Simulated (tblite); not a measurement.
# A workflow on C2H7BOSSi (SMILES B[SiH2]/C(S)=C/O)

Aim: energy and gradient (IPEA1-xTB), then energy and gradient (IPEA1-xTB), then energy and gradient (IPEA1-xTB) of C2H7BOSSi. The setting varied is the electronic temperature. The job is set up through an ASE script.

The results are computed with tblite 0.8.0.

5 further runs of the same task are left out: 5 set aside as unsound or not needed.

### Step 1. The molecule

C2H7BOSSi has 13 atoms, charge 0, and is taken as a singlet. SMILES: `B[SiH2]/C(S)=C/O`. The shape comes from a force field and isn't a relaxed structure. This is one conformer, not always the lowest.

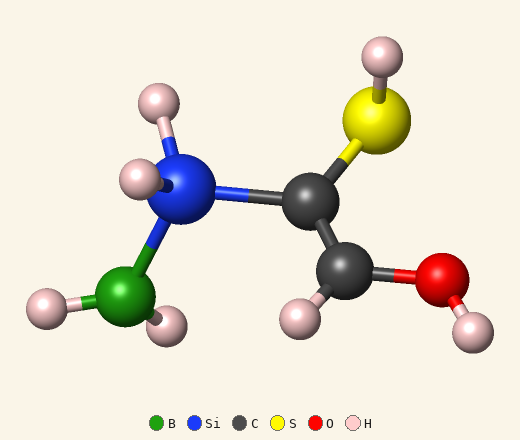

Viewed from a chosen angle; boron green, silicon blue, carbon dark grey, sulfur yellow, oxygen red, hydrogen pink.

### Step 2. Energy and gradient at IPEA1-xTB (electronic temperature 50 K) (run 1)

Input file xtb_job.py:

```python
import json
import numpy as np
from ase import Atoms
from ase.units import Bohr
from tblite.ase import TBLite
from ase.units import kcal, mol as mol_
from ase.units import Debye

atoms = Atoms(["B", "Si", "C", "S", "C", "O", "H", "H", "H", "H", "H", "H", "H"], positions=Bohr * np.array([
    [2.743504, -2.857833, -2.422629],
    [1.525198, -1.834546, 0.914438],
    [-1.228700, 0.370953, 0.657058],
    [-4.017936, -0.587516, 1.928088],
    [-0.879856, 2.614625, -0.425755],
    [-2.908855, 4.324638, -0.576933],
    [4.676127, -3.793247, -2.626719],
    [1.164071, -3.285478, -3.956709],
    [0.761938, -4.085399, 2.366693],
    [3.618070, -0.596398, 2.328898],
    [-3.615046, 0.395331, 4.373393],
    [0.972831, 3.210267, -1.108513],
    [-2.772417, 6.059029, -1.423342],
]))
start = atoms.get_positions()

atoms.calc = TBLite(method="IPEA1-xTB", charge=0, electronic_temperature=50)
print(f"E: {atoms.get_potential_energy() / (kcal / mol_):.6f} kcal/mol")
print(f"Dipole: {np.linalg.norm(atoms.get_dipole_moment()) / Debye:.4f} D")
print("Charges:", np.round(atoms.get_charges(), 4))
print("Forces (eV/angstrom):")
for a, F in zip(atoms, atoms.get_forces()):
    print(f"{a.symbol:<2} {F[0]:11.6f} {F[1]:11.6f} {F[2]:11.6f}")
json.dump(dict(energy=atoms.get_potential_energy(), forces=atoms.get_forces().tolist(), dipole=atoms.get_dipole_moment().tolist(), charges=atoms.get_charges().tolist(),
               symbols=atoms.get_chemical_symbols(), start=start.tolist(), final=atoms.positions.tolist()), open("results.json", "w"))
```

Command:

```
$ python xtb_job.py
```

Log:

```text
------------------------------------------------------------
  cycle        total energy    energy error   density error
------------------------------------------------------------
      1     -20.48181153212  -2.0719880E+01   4.6038910E-01
      2     -20.55540604437  -7.3594512E-02   2.8367534E-01
      3     -20.30738350756   2.4802254E-01   2.2537741E-01
      4     -20.60508135742  -2.9769785E-01   4.4810818E-02
      5     -20.62070702910  -1.5625672E-02   1.7028365E-02
      6     -20.62261952205  -1.9124930E-03   2.4743252E-03
      7     -20.62262407417  -4.5521205E-06   1.2983669E-03
      8     -20.62262936481  -5.2906410E-06   2.9341805E-04
      9     -20.62262948986  -1.2504798E-07   1.0053172E-04
     10     -20.62262951978  -2.9921701E-08   3.6792287E-05
     11     -20.62262952470  -4.9143232E-09   1.0424797E-05
------------------------------------------------------------

 total:                                   0.010 sec
E: -12940.895403 kcal/mol
Dipole: 3.7687 D
Charges: [-6.240e-02  1.010e-01 -2.650e-02 -1.529e-01  8.220e-02 -2.915e-01
 -2.000e-04 -2.400e-03 -2.310e-02 -5.380e-02  1.132e-01  7.720e-02
  2.395e-01]
Forces (eV/angstrom):
B    -1.761354   -0.405722    0.583336
Si    0.218311    0.478524    1.512698
C     3.456817   -0.004509   -0.665932
S    -2.409150    0.207059    3.193090
C    -2.613624    3.598627   -0.632918
O     1.708894    0.074180   -0.592295
H     1.817176   -0.626229   -0.891040
H     0.269958    0.062724   -0.677103
H     0.256455    0.686706   -0.503684
H    -0.829911   -0.430851   -0.209764
H    -0.449769   -0.871273   -2.087697
H    -0.439759    0.086067   -0.123876
H     0.775955   -2.855304    1.095186
```

Run time: 0.2 s. Hardware: 1 thread of Arm Neoverse V1, shared host.

### Step 3. Energy and forces at IPEA1-xTB (run 2)

Input file calc.py:

```python
import json
import numpy as np
from ase import Atoms
from ase.units import Bohr
from tblite.ase import TBLite
from ase.units import kcal, mol as mol_
from ase.units import Debye

atoms = Atoms(["B", "Si", "C", "S", "C", "O", "H", "H", "H", "H", "H", "H", "H"], positions=Bohr * np.array([
    [2.743504, -2.857833, -2.422629],
    [1.525198, -1.834546, 0.914438],
    [-1.228700, 0.370953, 0.657058],
    [-4.017936, -0.587516, 1.928088],
    [-0.879856, 2.614625, -0.425755],
    [-2.908855, 4.324638, -0.576933],
    [4.676127, -3.793247, -2.626719],
    [1.164071, -3.285478, -3.956709],
    [0.761938, -4.085399, 2.366693],
    [3.618070, -0.596398, 2.328898],
    [-3.615046, 0.395331, 4.373393],
    [0.972831, 3.210267, -1.108513],
    [-2.772417, 6.059029, -1.423342],
]))
start = atoms.get_positions()

atoms.calc = TBLite(method="IPEA1-xTB", electronic_temperature=300)
print(f"Energy: {atoms.get_potential_energy() / (kcal / mol_):.6f} kcal/mol")
print(f"Dipole: {np.linalg.norm(atoms.get_dipole_moment()) / Debye:.4f} D")
print("Charges:", np.round(atoms.get_charges(), 4))
print("Forces (eV/angstrom):")
for a, F in zip(atoms, atoms.get_forces()):
    print(f"{a.symbol:<2} {F[0]:11.6f} {F[1]:11.6f} {F[2]:11.6f}")
json.dump(dict(energy=atoms.get_potential_energy(), forces=atoms.get_forces().tolist(), dipole=atoms.get_dipole_moment().tolist(), charges=atoms.get_charges().tolist(),
               symbols=atoms.get_chemical_symbols(), start=start.tolist(), final=atoms.positions.tolist()), open("results.json", "w"))
```

Command:

```
$ python calc.py
```

Log:

```text
------------------------------------------------------------
  cycle        total energy    energy error   density error
------------------------------------------------------------
      1     -20.48181153212  -2.0719880E+01   4.6038910E-01
      2     -20.55540604431  -7.3594512E-02   2.8367534E-01
      3     -20.30738350787   2.4802254E-01   2.2537741E-01
      4     -20.60508135721  -2.9769785E-01   4.4810818E-02
      5     -20.62070702914  -1.5625672E-02   1.7028364E-02
      6     -20.62261952205  -1.9124929E-03   2.4743252E-03
      7     -20.62262407417  -4.5521202E-06   1.2983669E-03
      8     -20.62262936481  -5.2906410E-06   2.9341805E-04
      9     -20.62262948986  -1.2504796E-07   1.0053172E-04
     10     -20.62262951978  -2.9921711E-08   3.6792286E-05
     11     -20.62262952470  -4.9143338E-09   1.0424796E-05
------------------------------------------------------------

 total:                                   0.010 sec
Energy: -12940.895403 kcal/mol
Dipole: 3.7687 D
Charges: [-6.240e-02  1.010e-01 -2.650e-02 -1.529e-01  8.220e-02 -2.915e-01
 -2.000e-04 -2.400e-03 -2.310e-02 -5.380e-02  1.132e-01  7.720e-02
  2.395e-01]
Forces (eV/angstrom):
B    -1.761354   -0.405722    0.583336
Si    0.218311    0.478524    1.512698
C     3.456817   -0.004509   -0.665932
S    -2.409150    0.207059    3.193090
C    -2.613624    3.598627   -0.632918
O     1.708894    0.074180   -0.592295
H     1.817176   -0.626229   -0.891040
H     0.269958    0.062724   -0.677103
H     0.256455    0.686706   -0.503684
H    -0.829911   -0.430851   -0.209764
H    -0.449769   -0.871273   -2.087697
H    -0.439759    0.086067   -0.123876
H     0.775955   -2.855304    1.095186
```

Run time: 0.2 s. Hardware: 1 thread of Arm Neoverse V1, shared host.

### Step 4. Energy and forces at IPEA1-xTB (electronic temperature 1000 K) (run 3)

Input file calc.py:

```python
"""IPEA1-xTB energy and gradient with ASE"""
import json
import numpy as np
from ase import Atoms
from ase.units import Bohr
from tblite.ase import TBLite
from ase.units import kJ, mol as mol_
from ase.units import Debye

system = Atoms(["B", "Si", "C", "S", "C", "O", "H", "H", "H", "H", "H", "H", "H"], positions=Bohr * np.array([
    [2.743504, -2.857833, -2.422629],
    [1.525198, -1.834546, 0.914438],
    [-1.228700, 0.370953, 0.657058],
    [-4.017936, -0.587516, 1.928088],
    [-0.879856, 2.614625, -0.425755],
    [-2.908855, 4.324638, -0.576933],
    [4.676127, -3.793247, -2.626719],
    [1.164071, -3.285478, -3.956709],
    [0.761938, -4.085399, 2.366693],
    [3.618070, -0.596398, 2.328898],
    [-3.615046, 0.395331, 4.373393],
    [0.972831, 3.210267, -1.108513],
    [-2.772417, 6.059029, -1.423342],
]))
start = system.get_positions()

system.calc = TBLite(method="IPEA1-xTB", charge=0, electronic_temperature=1000)
print(f"E: {system.get_potential_energy() / (kJ / mol_):.6f} kJ/mol")
print(f"Dipole: {np.linalg.norm(system.get_dipole_moment()) / Debye:.4f} D")
print("Charges:", np.round(system.get_charges(), 4))
print("Forces (eV/angstrom):")
for a, F in zip(system, system.get_forces()):
    print(f"{a.symbol:<2} {F[0]:11.6f} {F[1]:11.6f} {F[2]:11.6f}")
json.dump(dict(energy=system.get_potential_energy(), forces=system.get_forces().tolist(), dipole=system.get_dipole_moment().tolist(), charges=system.get_charges().tolist(),
               symbols=system.get_chemical_symbols(), start=start.tolist(), final=system.positions.tolist()), open("results.json", "w"))
```

Command:

```
$ python calc.py
```

Log:

```text
------------------------------------------------------------
  cycle        total energy    energy error   density error
------------------------------------------------------------
      1     -20.48181162516  -2.0719880E+01   4.6038912E-01
      2     -20.55534895286  -7.3537328E-02   2.8387989E-01
      3     -20.30779299893   2.4755595E-01   2.2523295E-01
      4     -20.60482990173  -2.9703690E-01   4.5155925E-02
      5     -20.62075730831  -1.5927407E-02   1.6837645E-02
      6     -20.62263103386  -1.8737255E-03   2.4885431E-03
      7     -20.62263526940  -4.2355422E-06   1.3134016E-03
      8     -20.62264050375  -5.2343499E-06   2.9289106E-04
      9     -20.62264062752  -1.2377181E-07   1.0339505E-04
     10     -20.62264066162  -3.4099699E-08   3.6246185E-05
     11     -20.62264066616  -4.5406878E-09   1.0187505E-05
------------------------------------------------------------

 total:                                   0.010 sec
E: -54144.735619 kJ/mol
Dipole: 3.7661 D
Charges: [-0.0629  0.1008 -0.0265 -0.1523  0.0822 -0.2915 -0.0003 -0.0025 -0.0232
 -0.0538  0.1133  0.0772  0.2396]
Forces (eV/angstrom):
B    -1.761721   -0.403458    0.584015
Si    0.222047    0.475243    1.509337
C     3.452543   -0.003404   -0.665540
S    -2.406398    0.208479    3.192177
C    -2.613231    3.597415   -0.632471
O     1.708595    0.074066   -0.592086
H     1.816885   -0.626506   -0.890531
H     0.269756    0.062490   -0.677014
H     0.255785    0.687276   -0.502263
H    -0.830416   -0.430628   -0.209282
H    -0.450016   -0.871494   -2.087659
H    -0.439868    0.085774   -0.123757
H     0.776037   -2.855253    1.095072
```

It took 0.2 s on 1 thread of Arm Neoverse V1, shared host.

### Step 5. Results

| quantity | value |
| --- | --- |
| run 1, IPEA1-xTB: total energy | -20.62263 Eh |
| run 1, IPEA1-xTB: dipole moment | 3.77 D |
| run 1, IPEA1-xTB: largest force on an atom | 4.492 eV/Å |
| run 3, IPEA1-xTB: total energy | -20.62264 Eh |
| run 3, IPEA1-xTB: largest force on an atom | 4.491 eV/Å |

The largest force (run 1, IPEA1-xTB) is 4.49 eV/Å: the shape isn't a stationary point for this species at this level. The largest force (run 3, IPEA1-xTB) is 4.49 eV/Å: the shape isn't a stationary point for this species at this level. The largest force (run 2, IPEA1-xTB) is 4.49 eV/Å: the shape isn't a stationary point for this species at this level. Mulliken charges (run 2, IPEA1-xTB) run from -0.29 on O6 to +0.24 on H13. Mulliken charges (run 3, IPEA1-xTB) run from -0.29 on O6 to +0.24 on H13.
